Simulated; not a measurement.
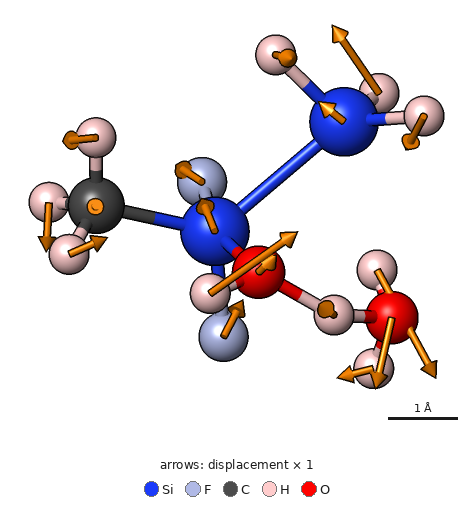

This is a relaxation of CH10F2O2Si2 (started from a transition state, displaced along its imaginary mode). The starting structure is drawn; orange arrows show the displacements, at their true length. The two geometries are superimposed by the best rigid fit.

Style: ball-and-stick. Shown at a tilt.

These are results of RKS PBE0-D4/def2-TZVP, not measurements.

Input
```yaml
crystal:
  periodic: [false, false, false]
  atoms:
    - {symbol: Si, position_ang: [-0.368922, 0.598135, 0.009082]}
    - {symbol: Si, position_ang: [1.594077, -0.324443, -1.171848]}
    - {symbol: F, position_ang: [-1.922165, 0.258594, -0.439572]}
    - {symbol: F, position_ang: [-0.111684, 1.735942, -1.151426]}
    - {symbol: C, position_ang: [-0.295795, 1.780851, 1.467835]}
    - {symbol: H, position_ang: [-0.747838, -1.851672, 0.194631]}
    - {symbol: O, position_ang: [-0.354976, -0.937790, 1.050944]}
    - {symbol: H, position_ang: [-0.262730, -1.539321, -1.152941]}
    - {symbol: O, position_ang: [-0.767364, -2.135428, -0.923678]}
    - {symbol: H, position_ang: [2.210097, -1.700731, -1.032029]}
    - {symbol: H, position_ang: [2.377882, 0.557242, -0.279650]}
    - {symbol: H, position_ang: [1.776190, 0.089614, -2.591189]}
    - {symbol: H, position_ang: [-0.880008, 1.480392, 2.340315]}
    - {symbol: H, position_ang: [-0.638201, 2.767887, 1.149628]}
    - {symbol: H, position_ang: [0.743892, 1.893803, 1.787833]}
    - {symbol: H, position_ang: [-0.676835, -0.783073, 1.949672]}
    - {symbol: H, position_ang: [-1.675620, -1.890203, -1.207507]}
basis:
  gaussian: {orbitals: def2-TZVP}
hamiltonian: {xc: pbe0, dispersion: d4}
relax: {f_tol: 0.005, max_steps: 200}
```

Launched with:
```bash
dft run in.yaml --threads 4 --pin off --events-out ev --progress --plain --max-ram 46080MiB --backend cuda --devices 0, --max-vram 37GiB
```

Atoms of which element are displaced furthest, and by how much?

Answer. Hydrogen: up to 1.84 Å, against 1.11 Å for oxygen.

What happened in the run?

Answer. Over 53 accepted moves (57 points after the start) the energy falls by 2.787 eV. Largest force component: 11 eV/Å at the start, 0.0031 eV/Å at the end. The line search rejected the trial steps at points 23, 28, 33, 43 of the run, counted from 0. The atom that moves furthest after the best rigid fit is H8 (1.84 Å). By element the largest moves are H 1.84 Å, O 1.11 Å, Si 0.86 Å, F 0.83 Å, C 0.34 Å. Some distances before and after: Si1–O7 1.856 → 2.993 Å, H6–O9 1.154 → 1.820 Å, H6–O7 1.313 → 0.976 Å, H8–O9 0.814 → 0.960 Å. Bonds break, among them: H6–O9 (1.15 → 1.82 Å), Si1–O7 (1.86 → 2.99 Å). Among the angles between lasting bonds that change: Si2–Si1–F4 78.3° → 107.6°, Si1–Si2–H11 84.8° → 111.2°, Si1–Si2–H10 128.2° → 110.9°.

The PBE0-D4/def2-TZVP run behind this (17 atoms in its input) took 4.2 min on one NVIDIA H100 GPU, with 4 threads of AMD EPYC 7R13. The host and GPU were shared, and the program was a development build.
